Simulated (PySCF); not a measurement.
**Run report: CH₁₀BClSi₃, geometry relaxation**

System: CH₁₀BClSi₃, SMILES C[Si]([SiH3])(Cl)B[SiH3].
Method: PBE0-D3(BJ)/def2-SVP geometry optimisation, gas phase (PySCF 2.14.0).

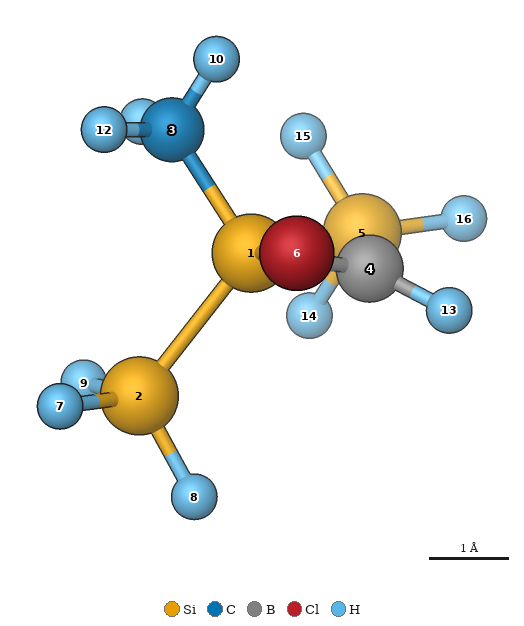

The starting structure (ball-and-stick view, seen at a tilt; atoms are numbered from 1 in the order of the input). Bond lengths as drawn: B–H 1.20 Å, B–Si 1.94 to 2.00 Å, Cl–Si 2.09 Å, C–H 1.07 to 1.11 Å, C–Si 1.89 Å, H–Si 1.45 to 1.48 Å and Si–Si 2.34 Å.

Input:
```
{"job": {"xc": "PBE0", "basis": "def2-SVP", "d3": "d3bj", "grid": 2, "kind": "geom", "shake": 0.01}, "charge": 0, "multiplicity": 1}
Si     0.621932     0.626104     0.563902
Si     1.892471     0.262337    -1.370269
C      0.793720    -0.892127     1.671309
B     -1.190474     1.085453     0.031683
Si    -2.528166    -0.284330    -0.535712
Cl     1.541510     2.173251     1.626717
H      3.348986     0.224356    -1.112364
H      1.693899     1.292369    -2.402706
H      1.522473    -1.016037    -1.939444
H      0.321062    -0.757843     2.650968
H      0.370300    -1.769211     1.217605
H      1.866537    -1.102035     1.885570
H     -1.545862     2.222638    -0.114128
H     -2.264604    -0.701781    -1.903200
H     -2.518555    -1.529717     0.268384
H     -3.936681     0.155258    -0.516172
```

The first line tells a small driver script what to run in PySCF; the rest is the geometry in Å.

Run on 1 CPU thread, shared host.

Command:
```bash
OMP_NUM_THREADS=1 python <driver script> task.json out
```

The program's output:
```
step   0  E = -1396.59677674  max force = 0.017539
step   1  E = -1396.60295562  max force = 0.003035
step   2  E = -1396.60320913  max force = 0.000863
step   3  E = -1396.60330071  max force = 0.000802
step   4  E = -1396.60334546  max force = 0.000667
step   5  E = -1396.60338696  max force = 0.000703
step   6  E = -1396.60342025  max force = 0.000557
step   7  E = -1396.60345705  max force = 0.000762
step   8  E = -1396.60350331  max force = 0.000871
step   9  E = -1396.60355329  max force = 0.000864
step  10  E = -1396.60360006  max force = 0.000892
step  11  E = -1396.60364017  max force = 0.000928
step  12  E = -1396.60366566  max force = 0.000659
step  13  E = -1396.60368250  max force = 0.000606
step  14  E = -1396.60369590  max force = 0.000530
step  15  E = -1396.60370716  max force = 0.000443
optimisation converged
```

Trajectory as extended XYZ (Å, eV, eV/Å), 14 of the 16 frames kept, from step=0 to step=15:
```
16
Properties=species:S:1:pos:R:3:forces:R:3 step=0 energy=-38003.33401
Si    0.6219    0.6261    0.5639    0.7086  -0.2821   0.7142
Si    1.8925    0.2623   -1.3703    0.1838   0.4986   0.1277
C     0.7937   -0.8921    1.6713    0.8940   0.4593   0.4195
B    -1.1905    1.0855    0.0317   -0.6164   0.1035  -0.3492
Si   -2.5282   -0.2843   -0.5357   -0.3002  -0.1580   0.6158
Cl    1.5415    2.1732    1.6267    0.0973   0.2051   0.0009
H     3.3490    0.2244   -1.1124    0.2526  -0.0044   0.3033
H     1.6939    1.2924   -2.4027   -0.1882   0.3598  -0.2597
H     1.5225   -1.0160   -1.9394   -0.3283  -0.8888  -0.3711
H     0.3211   -0.7578    2.6510   -0.2075   0.1858   0.0760
H     0.3703   -1.7692    1.2176   -0.4118  -0.7689  -0.4809
H     1.8665   -1.1020    1.8856   -0.3534   0.1466  -0.2111
H    -1.5459    2.2226   -0.1141    0.1029   0.2489   0.0555
H    -2.2646   -0.7018   -1.9032    0.3290  -0.1668  -0.9019
H    -2.5186   -1.5297    0.2684    0.1780  -0.2556   0.2340
H    -3.9367    0.1553   -0.5162   -0.3405   0.3171   0.0271
16
Properties=species:S:1:pos:R:3:forces:R:3 step=1 energy=-38003.50214
Si    0.6653    0.6296    0.6336   -0.1264   0.0108  -0.0263
Si    1.7595    0.2640   -1.4309    0.0680   0.0503   0.1080
C     0.8416   -0.9011    1.7097   -0.0938  -0.0089   0.0273
B    -1.1780    1.0920    0.0572   -0.0705  -0.0146   0.0707
Si   -2.4936   -0.3241   -0.5227    0.0585   0.0082   0.0295
Cl    1.6602    2.2189    1.5762   -0.0100  -0.0801  -0.0469
H     3.2232    0.2130   -1.1209   -0.0002  -0.0088  -0.0824
H     1.4890    1.3423   -2.4298    0.0090   0.0131   0.0369
H     1.3235   -1.0423   -2.0088   -0.0173  -0.0548  -0.0158
H     0.3533   -0.7500    2.6848   -0.0100   0.0273  -0.0152
H     0.3790   -1.7763    1.2244    0.0004   0.0707  -0.0250
H     1.8991   -1.1220    1.8928    0.1561  -0.0302   0.0165
H    -1.4892    2.2503   -0.0914    0.0464   0.0240  -0.0280
H    -2.1263   -0.6919   -1.9321   -0.0120   0.0002  -0.0175
H    -2.4044   -1.5771    0.2980   -0.0110   0.0352  -0.0265
H    -3.9103    0.1597   -0.5170    0.0128  -0.0424  -0.0052
16
Properties=species:S:1:pos:R:3:forces:R:3 step=2 energy=-38003.50904
Si    0.6551    0.6332    0.6402   -0.0383   0.0427   0.0003
Si    1.7379    0.2593   -1.4277    0.0238  -0.0058   0.0444
C     0.8239   -0.8970    1.7147    0.0395  -0.0193   0.0436
B    -1.1833    1.1188    0.0728   -0.0258  -0.0362  -0.0006
Si   -2.4558   -0.3266   -0.5249   -0.0105   0.0328  -0.0107
Cl    1.6802    2.2026    1.5760    0.0198  -0.0093  -0.0119
H     3.2070    0.1833   -1.1549    0.0010  -0.0059  -0.0355
H     1.4700    1.3509   -2.4112    0.0000   0.0179   0.0098
H     1.2731   -1.0384   -2.0105   -0.0058  -0.0053  -0.0034
H     0.3413   -0.7373    2.6911   -0.0001   0.0036  -0.0050
H     0.3443   -1.7592    1.2258   -0.0026   0.0071  -0.0080
H     1.8846   -1.1332    1.8903   -0.0238   0.0072  -0.0122
H    -1.4915    2.2776   -0.0826    0.0304  -0.0113  -0.0014
H    -2.0665   -0.6806   -1.9326    0.0015   0.0078  -0.0044
H    -2.3422   -1.5779    0.2906    0.0042  -0.0009  -0.0001
H    -3.8862    0.1096   -0.5342   -0.0132  -0.0251  -0.0050
16
Properties=species:S:1:pos:R:3:forces:R:3 step=3 energy=-38003.51153
Si    0.6536    0.6328    0.6507    0.0010   0.0017   0.0164
Si    1.7249    0.2539   -1.4216   -0.0063  -0.0185  -0.0042
C     0.8294   -0.8929    1.7307    0.0369   0.0012   0.0217
B    -1.1862    1.1167    0.0850   -0.0118  -0.0301  -0.0320
Si   -2.4502   -0.3241   -0.5413   -0.0029   0.0110  -0.0065
Cl    1.6939    2.1993    1.5720    0.0127   0.0200   0.0003
H     3.1988    0.1675   -1.1841    0.0022  -0.0034  -0.0007
H     1.4481    1.3538   -2.3937   -0.0027   0.0102  -0.0017
H     1.2428   -1.0392   -2.0045   -0.0019   0.0170   0.0008
H     0.3529   -0.7276    2.7090    0.0030  -0.0070   0.0019
H     0.3437   -1.7530    1.2449   -0.0055  -0.0158   0.0015
H     1.8915   -1.1301    1.8980   -0.0412   0.0094  -0.0096
H    -1.4871    2.2769   -0.0679    0.0087   0.0073   0.0060
H    -2.0478   -0.6525   -1.9520    0.0060   0.0123   0.0001
H    -2.3293   -1.5866    0.2544    0.0055  -0.0145   0.0041
H    -3.8872    0.0899   -0.5565   -0.0037  -0.0006   0.0018
16
Properties=species:S:1:pos:R:3:forces:R:3 step=5 energy=-38003.51388
Si    0.6525    0.6302    0.6761    0.0162  -0.0224   0.0362
Si    1.6837    0.2414   -1.4148   -0.0156   0.0045  -0.0290
C     0.8369   -0.8851    1.7715   -0.0217   0.0137  -0.0202
B    -1.1868    1.1099    0.1057    0.0234   0.0174  -0.0079
Si   -2.4215   -0.3237   -0.5849    0.0040  -0.0216  -0.0017
Cl    1.7158    2.2031    1.5625   -0.0098   0.0043  -0.0004
H     3.1629    0.1277   -1.2287    0.0001  -0.0007   0.0184
H     1.3961    1.3584   -2.3657    0.0023  -0.0051   0.0005
H     1.1607   -1.0344   -1.9988   -0.0021   0.0047  -0.0029
H     0.3776   -0.7075    2.7557    0.0025   0.0008   0.0026
H     0.3391   -1.7484    1.3029    0.0022  -0.0006   0.0053
H     1.8993   -1.1242    1.9221    0.0125  -0.0058   0.0046
H    -1.4855    2.2734   -0.0268   -0.0158  -0.0023  -0.0023
H    -1.9974   -0.5652   -2.0070   -0.0032   0.0025  -0.0023
H    -2.2726   -1.6227    0.1467    0.0012   0.0006  -0.0102
H    -3.8691    0.0519   -0.5933    0.0038   0.0101   0.0093
16
Properties=species:S:1:pos:R:3:forces:R:3 step=6 energy=-38003.51478
Si    0.6525    0.6283    0.6898    0.0036  -0.0100   0.0222
Si    1.6619    0.2346   -1.4117   -0.0080   0.0104  -0.0167
C     0.8406   -0.8805    1.7931   -0.0214   0.0031  -0.0186
B    -1.1857    1.1046    0.1150    0.0287   0.0257   0.0185
Si   -2.4036   -0.3249   -0.6115    0.0095  -0.0158  -0.0077
Cl    1.7223    2.2069    1.5593   -0.0132  -0.0083  -0.0020
H     3.1417    0.1055   -1.2402   -0.0007  -0.0006   0.0124
H     1.3744    1.3592   -2.3537    0.0047  -0.0052   0.0013
H     1.1186   -1.0317   -1.9969   -0.0005  -0.0031  -0.0021
H     0.3902   -0.6952    2.7799    0.0011   0.0048   0.0007
H     0.3372   -1.7464    1.3352    0.0026   0.0057   0.0018
H     1.9035   -1.1210    1.9369    0.0192  -0.0074   0.0055
H    -1.4911    2.2681   -0.0021   -0.0192  -0.0064  -0.0125
H    -1.9817   -0.5085   -2.0430   -0.0101  -0.0024  -0.0028
H    -2.2330   -1.6466    0.0733    0.0009   0.0029  -0.0103
H    -3.8558    0.0327   -0.6002    0.0026   0.0066   0.0104
16
Properties=species:S:1:pos:R:3:forces:R:3 step=7 energy=-38003.51579
Si    0.6521    0.6270    0.7025   -0.0136   0.0088  -0.0024
Si    1.6443    0.2282   -1.4075    0.0037   0.0109   0.0047
C     0.8426   -0.8757    1.8122   -0.0083  -0.0109  -0.0068
B    -1.1844    1.0992    0.1224    0.0205   0.0209   0.0392
Si   -2.3852   -0.3267   -0.6391    0.0125  -0.0024  -0.0127
Cl    1.7246    2.2109    1.5588   -0.0090  -0.0155  -0.0013
H     3.1233    0.0828   -1.2408   -0.0010  -0.0008   0.0008
H     1.3634    1.3591   -2.3436    0.0058  -0.0019   0.0015
H     1.0835   -1.0292   -1.9948    0.0012  -0.0081  -0.0002
H     0.3998   -0.6822    2.8009   -0.0005   0.0056  -0.0014
H     0.3342   -1.7438    1.3641    0.0007   0.0082  -0.0023
H     1.9059   -1.1184    1.9513    0.0139  -0.0046   0.0024
H    -1.5034    2.2607    0.0216   -0.0138  -0.0075  -0.0214
H    -1.9827   -0.4454   -2.0830   -0.0141  -0.0044  -0.0025
H    -2.1845   -1.6717   -0.0108    0.0020   0.0020  -0.0070
H    -3.8417    0.0101   -0.5911    0.0001  -0.0001   0.0095
16
Properties=species:S:1:pos:R:3:forces:R:3 step=8 energy=-38003.51705
Si    0.6502    0.6279    0.7143   -0.0273   0.0271  -0.0288
Si    1.6324    0.2227   -1.4005    0.0156   0.0066   0.0276
C     0.8405   -0.8706    1.8284    0.0081  -0.0216   0.0088
B    -1.1839    1.0952    0.1282    0.0002   0.0055   0.0448
Si   -2.3643   -0.3294   -0.6691    0.0102   0.0114  -0.0126
Cl    1.7237    2.2146    1.5627    0.0008  -0.0154   0.0019
H     3.1090    0.0567   -1.2296   -0.0009  -0.0009  -0.0116
H     1.3672    1.3595   -2.3335    0.0052   0.0030   0.0011
H     1.0550   -1.0254   -1.9915    0.0024  -0.0092   0.0018
H     0.4039   -0.6686    2.8183   -0.0019   0.0026  -0.0028
H     0.3265   -1.7393    1.3885   -0.0020   0.0066  -0.0055
H     1.9037   -1.1171    1.9644    0.0024   0.0003  -0.0027
H    -1.5246    2.2518    0.0435   -0.0003  -0.0050  -0.0255
H    -2.0050   -0.3704   -2.1284   -0.0138  -0.0027  -0.0011
H    -2.1175   -1.6976   -0.1125    0.0039  -0.0007  -0.0020
H    -3.8249   -0.0250   -0.5601   -0.0026  -0.0077   0.0066
16
Properties=species:S:1:pos:R:3:forces:R:3 step=9 energy=-38003.51841
Si    0.6462    0.6321    0.7233   -0.0287   0.0352  -0.0444
Si    1.6312    0.2198   -1.3898    0.0218  -0.0006   0.0412
C     0.8314   -0.8660    1.8382    0.0199  -0.0225   0.0206
B    -1.1852    1.0943    0.1304   -0.0267  -0.0140   0.0291
Si   -2.3433   -0.3328   -0.6977    0.0041   0.0172  -0.0050
Cl    1.7196    2.2169    1.5730    0.0107  -0.0082   0.0064
H     3.1033    0.0294   -1.2056   -0.0002  -0.0005  -0.0186
H     1.3917    1.3621   -2.3222    0.0030   0.0072   0.0002
H     1.0393   -1.0188   -1.9871    0.0024  -0.0053   0.0026
H     0.3981   -0.6577    2.8283   -0.0023  -0.0033  -0.0027
H     0.3116   -1.7326    1.4016   -0.0037   0.0016  -0.0066
H     1.8938   -1.1178    1.9732   -0.0102   0.0051  -0.0072
H    -1.5529    2.2434    0.0580    0.0179   0.0015  -0.0214
H    -2.0540   -0.2907   -2.1719   -0.0092   0.0020   0.0007
H    -2.0338   -1.7190   -0.2236    0.0055  -0.0033   0.0024
H    -3.8050   -0.0775   -0.5050   -0.0041  -0.0122   0.0028
16
Properties=species:S:1:pos:R:3:forces:R:3 step=10 energy=-38003.51968
Si    0.6408    0.6392    0.7240   -0.0164   0.0258  -0.0369
Si    1.6474    0.2231   -1.3779    0.0175  -0.0069   0.0347
C     0.8160   -0.8644    1.8339    0.0194  -0.0114   0.0210
B    -1.1883    1.0976    0.1245   -0.0458  -0.0264   0.0002
Si   -2.3338   -0.3372   -0.7107   -0.0007   0.0102   0.0063
Cl    1.7118    2.2166    1.5887    0.0138   0.0019   0.0084
H     3.1142    0.0139   -1.1730    0.0004   0.0005  -0.0149
H     1.4365    1.3689   -2.3127   -0.0002   0.0082   0.0000
H     1.0509   -1.0091   -1.9845    0.0013   0.0018   0.0014
H     0.3798   -0.6570    2.8229   -0.0014  -0.0082  -0.0012
H     0.2940   -1.7268    1.3918   -0.0028  -0.0035  -0.0049
H     1.8771   -1.1208    1.9720   -0.0158   0.0066  -0.0076
H    -1.5757    2.2401    0.0533    0.0316   0.0089  -0.0104
H    -2.1201   -0.2428   -2.1949   -0.0030   0.0074   0.0012
H    -1.9680   -1.7286   -0.2960    0.0054  -0.0041   0.0026
H    -3.7906   -0.1278   -0.4383   -0.0033  -0.0107   0.0000
16
Properties=species:S:1:pos:R:3:forces:R:3 step=12 energy=-38003.52146
Si    0.6291    0.6495    0.7200    0.0125  -0.0219   0.0112
Si    1.6943    0.2381   -1.3513   -0.0019  -0.0021  -0.0092
C     0.7850   -0.8667    1.8193   -0.0007   0.0147  -0.0027
B    -1.1960    1.0984    0.1004   -0.0339  -0.0072  -0.0195
Si   -2.3349   -0.3480   -0.7241    0.0025  -0.0097   0.0099
Cl    1.6882    2.2141    1.6221   -0.0033   0.0100   0.0020
H     3.1513    0.0019   -1.1103    0.0001   0.0012   0.0066
H     1.5317    1.3957   -2.2819   -0.0028   0.0016   0.0015
H     1.0984   -0.9801   -1.9869    0.0001   0.0073  -0.0031
H     0.3350   -0.6714    2.8045   -0.0009  -0.0051   0.0006
H     0.2686   -1.7227    1.3584    0.0022  -0.0057   0.0001
H     1.8438   -1.1249    1.9675   -0.0024  -0.0008   0.0018
H    -1.5923    2.2370    0.0196    0.0240   0.0104   0.0026
H    -2.2589   -0.1802   -2.2141    0.0018   0.0052  -0.0009
H    -1.8811   -1.7386   -0.4036    0.0019   0.0005  -0.0022
H    -3.7701   -0.2171   -0.3165    0.0008   0.0017   0.0013
16
Properties=species:S:1:pos:R:3:forces:R:3 step=13 energy=-38003.52192
Si    0.6242    0.6489    0.7176    0.0106  -0.0312   0.0247
Si    1.7167    0.2479   -1.3407   -0.0075   0.0039  -0.0187
C     0.7737   -0.8710    1.8136   -0.0050   0.0141  -0.0104
B    -1.1981    1.0946    0.0850   -0.0112   0.0058  -0.0080
Si   -2.3418   -0.3534   -0.7278    0.0037  -0.0076   0.0012
Cl    1.6704    2.2133    1.6360   -0.0086   0.0062  -0.0021
H     3.1697    0.0062   -1.0816   -0.0006   0.0005   0.0096
H     1.5700    1.4132   -2.2645   -0.0014  -0.0005   0.0029
H     1.1271   -0.9634   -1.9947    0.0002   0.0039  -0.0038
H     0.3140   -0.6828    2.7955   -0.0020   0.0000  -0.0002
H     0.2652   -1.7272    1.3440    0.0032  -0.0015   0.0007
H     1.8318   -1.1261    1.9701    0.0060  -0.0034   0.0054
H    -1.5865    2.2355   -0.0028    0.0109   0.0049   0.0012
H    -2.3169   -0.1646   -2.2168   -0.0002  -0.0009  -0.0015
H    -1.8635   -1.7428   -0.4388    0.0000   0.0019  -0.0030
H    -3.7642   -0.2432   -0.2711    0.0020   0.0037   0.0018
16
Properties=species:S:1:pos:R:3:forces:R:3 step=14 energy=-38003.52229
Si    0.6185    0.6450    0.7194    0.0017  -0.0272   0.0261
Si    1.7357    0.2585   -1.3283   -0.0097   0.0073  -0.0179
C     0.7628   -0.8766    1.8134   -0.0017   0.0067  -0.0112
B    -1.1989    1.0882    0.0695    0.0088   0.0123   0.0051
Si   -2.3445   -0.3588   -0.7409    0.0052   0.0003  -0.0102
Cl    1.6485    2.2122    1.6519   -0.0083   0.0009  -0.0039
H     3.1835    0.0075   -1.0500   -0.0007  -0.0001   0.0071
H     1.6069    1.4358   -2.2396    0.0008  -0.0007   0.0033
H     1.1504   -0.9415   -2.0061    0.0015   0.0006  -0.0027
H     0.2925   -0.6936    2.7913   -0.0034   0.0034  -0.0014
H     0.2632   -1.7342    1.3366    0.0025   0.0012   0.0002
H     1.8203   -1.1278    1.9800    0.0073  -0.0029   0.0059
H    -1.5796    2.2313   -0.0235   -0.0014   0.0001  -0.0015
H    -2.3814   -0.1361   -2.2247   -0.0036  -0.0076  -0.0012
H    -1.8369   -1.7468   -0.5004   -0.0005   0.0016  -0.0003
H    -3.7489   -0.2781   -0.2253    0.0015   0.0041   0.0025
16
Properties=species:S:1:pos:R:3:forces:R:3 step=15 energy=-38003.52259
Si    0.6118    0.6385    0.7193   -0.0133  -0.0107   0.0219
Si    1.7608    0.2751   -1.3152   -0.0089   0.0075  -0.0097
C     0.7495   -0.8863    1.8087    0.0034  -0.0037  -0.0065
B    -1.1976    1.0821    0.0474    0.0228   0.0102   0.0113
Si   -2.3511   -0.3648   -0.7513    0.0063   0.0077  -0.0168
Cl    1.6189    2.2089    1.6718   -0.0012  -0.0046  -0.0046
H     3.2020    0.0171   -1.0096    0.0000  -0.0007   0.0007
H     1.6520    1.4666   -2.2102    0.0023   0.0005   0.0035
H     1.1876   -0.9129   -2.0235    0.0016  -0.0029  -0.0009
H     0.2628   -0.7108    2.7800   -0.0038   0.0046  -0.0023
H     0.2636   -1.7456    1.3211    0.0010   0.0040  -0.0005
H     1.8058   -1.1317    1.9912    0.0062  -0.0004   0.0044
H    -1.5665    2.2282   -0.0565   -0.0095  -0.0044  -0.0038
H    -2.4542   -0.1256   -2.2288   -0.0062  -0.0099   0.0002
H    -1.8207   -1.7501   -0.5474   -0.0012   0.0000   0.0008
H    -3.7327   -0.3039   -0.1738    0.0006   0.0027   0.0021
```

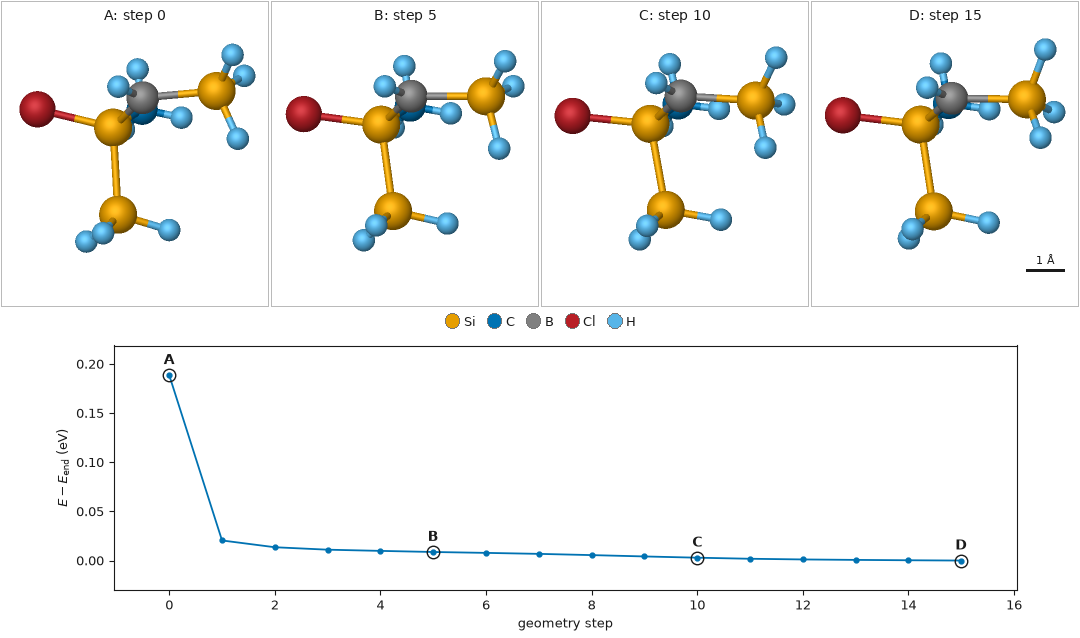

Frames of the relaxation (ball-and-stick view, seen at a tilt) above the curves, on which the letters mark them (steps are counted from 0).

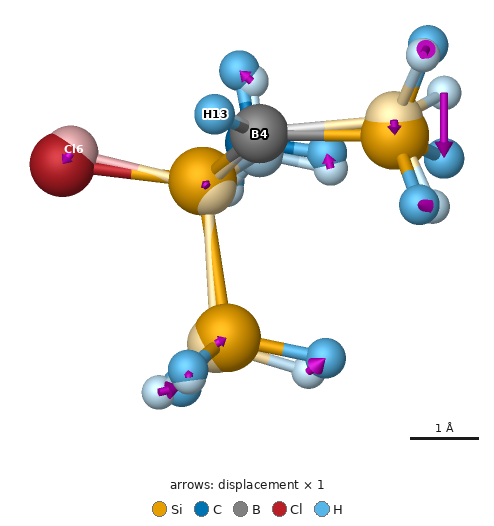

Start (faint) and end (solid) with the displacements as pink arrows, at true length (ball-and-stick view, seen at a tilt). The two geometries are laid on each other by the best rigid fit. Over 15 geometry steps the energy falls by 0.189 eV. Largest force component: 0.9 eV/Å at the start, 0.023 eV/Å at the end. The atom that moves furthest after the best rigid fit is H15 (0.97 Å). By element the largest moves are H 0.97 Å, Si 0.23 Å, Cl 0.20 Å, C 0.19 Å, B 0.03 Å. Among the contacts that change: Si2–H9 1.447 → 1.497 Å, Si1–B4 1.944 → 1.980 Å, C3–H11 1.074 → 1.101 Å, Si2–H8 1.472 → 1.494 Å. Among the angles that change: Si2–Si1–B4 108.4° → 100.7°, B4–Si5–H16 115.6° → 110.2°, Si1–Si2–H7 113.2° → 108.6°. (Atoms are counted from 1 in the order of the input.)

Summary:

| quantity | value |
| --- | --- |
| outcome | converged |
| total energy | −1396.603707 hartree |
| dipole moment | 1.46 D |
| point group | C1 |
| wall time | 3.9 min |
| peak memory | 0.77 GiB |

Hardware used: one thread of Arm Neoverse V2. The machine was shared with other jobs.
